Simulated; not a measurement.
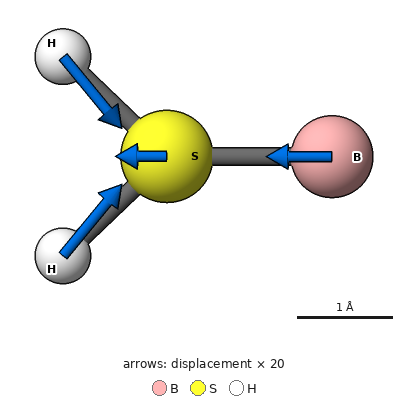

A relaxation of BH₂S (charge −1). The starting structure is drawn; blue arrows show the displacements, 20 times their true length. The two geometries are superimposed by the best rigid fit.

A ball-and-stick model, seen face on.

These are results of RKS PBE0-D4/def2-TZVPD, not measurements. Set-up: force threshold 0.005 eV/Å; at most 200 steps.

Atoms of which element are displaced furthest, and by how much?

Hydrogen: up to 0.050 Å, against 0.035 Å for boron.

What happened in the run?

The energy falls by 0.052 eV in 4 geometry steps. Largest force component: 0.65 eV/Å at the start, 0.0017 eV/Å at the end. The largest moves after the best rigid fit, 0.050 Å, are those of H atoms. By element the largest moves are H 0.050 Å, B 0.035 Å, S 0.028 Å. Some distances before and after: H–S 1.519 → 1.449 Å, B–S 1.744 → 1.737 Å.

Run time: the PBE0-D4/def2-TZVPD run behind this (4 atoms in its input) took 6 s (wall time) on 2 threads of Arm Neoverse V1. Command: `dft run in.yaml --threads 2 --pin off --events-out ev --progress --plain --max-ram 4352MiB`. The host was shared, and the program was a development build.
